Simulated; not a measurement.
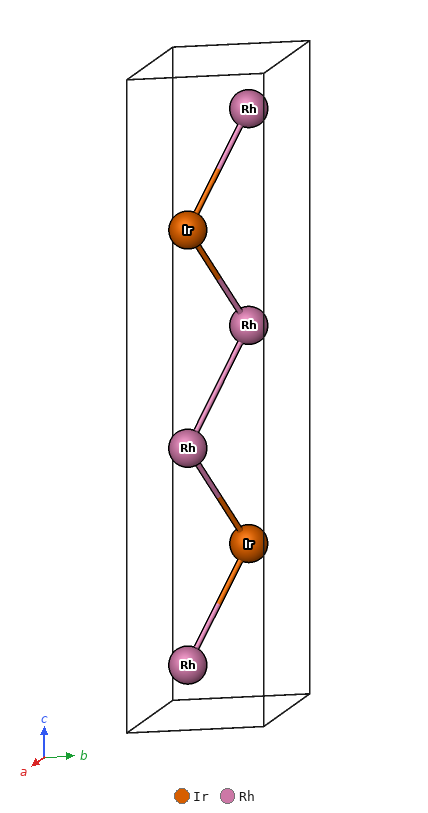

Shown here is a ball-and-stick view of the crystal, taken slightly off an axis. One conventional unit cell is outlined, and atoms on its boundary appear in each equivalent place. Cell: a = 2.73 Å, b = 2.73 Å, c = 13.22 Å, α = 90.00°, β = 90.00°, γ = 120.00°.

The model was built from a structure type filled with these elements by a generator (whether the compound takes this form wasn't checked). Earlier steps of the study, as a rule a relaxation of our own, may have changed the cell and positions, so they can lie some per cent off the listed ones. It was run through an electronic-structure code as a DFT input.

Question: Caption:

Answer: Its composition is IrRh$_{2}$. Symmetry: P6_3/mmc (No. 194), primitive hexagonal lattice. It has 6 atoms to the cell (2 Ir, 4 Rh). Each Ir atom is coordinated by six Ir and six Rh in an anticuboctahedral arrangement (about 2.7 Å to Ir, 2.7 Å to Rh). Each Rh atom is coordinated by nine Rh and three Ir in an anticuboctahedral arrangement (about 2.7 Å to Rh, 2.7 Å to Ir). The bonds build a three-dimensional framework.

Method used: DFT r2SCAN, scalar-relativistic, plane waves, PAW. It ran with a cutoff energy of 500 eV, an 18×18×4 mesh of k-points, Gaussian smearing of 0.1 eV, no spin polarisation.

Question: What is the electronic character?

Answer: A metal: bands cross the Fermi level.

Question: Give the Bader charge of each element.

Answer: Ir -0.07 e; Rh +0.04 e.

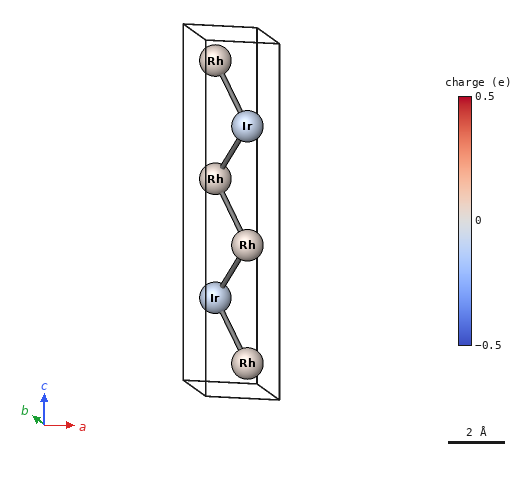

The atoms coloured by those charges. The run's cell of 6 atoms is drawn.

Question: Is this the optimised geometry for these settings?

Answer: No. The largest force is 0.05 eV/Å, on Rh. The pressure is -6.6 GPa, so the cell would contract.

Time and hardware: the r2SCAN single point behind this (6 atoms in its input) took 43 s on 4 threads of Arm Neoverse V2, with a peak memory of 1.1 GiB. The command was `dft run input.yaml --threads 4 --pin off --max-ram 8192MiB --backend cpu --events-out ev --progress --plain --runs-dir out`. The host was shared, and the program was a development build.
